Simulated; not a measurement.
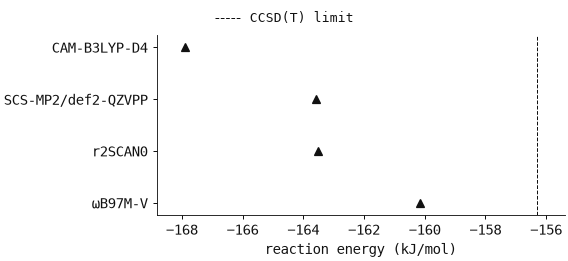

Electronic reaction energy of CH₆ClNSi (N[SiH2]CCl) + HF (F) → SiNH₄F (N[SiH2]F) + CH₃Cl (CCl) (SMILES in brackets) at several levels (functionals in def2-TZVPP unless a basis is named), isolated molecules at PBE0-D4 triple-zeta geometries, minima by their frequencies, no zero-point or thermal terms. The line is frozen-core CCSD(T) at the basis limit (MP2 extrapolated from triple and quadruple zeta, plus CCSD(T) less MP2 in a smaller set). No dispersion term is added to r2SCAN0. The distance of SCS-MP2/def2-QZVPP to the limit includes basis error.

### Which level comes closest to the line (CCSD(T) limit), and which misses most?

Closest ωB97M-V (−160.2 kJ/mol), against −156.3 kJ/mol; farthest CAM-B3LYP-D4 (−167.9 kJ/mol).

### Give the values.

```tsv
level	kJ/mol	less CCSD(T) limit
CAM-B3LYP-D4	−167.9	−11.6
SCS-MP2/def2-QZVPP	−163.6	−7.3
r2SCAN0	−163.5	−7.2
ωB97M-V	−160.2	−3.8
CCSD(T) limit	−156.3	0.0
```

Note: one conformer of each flexible molecule.
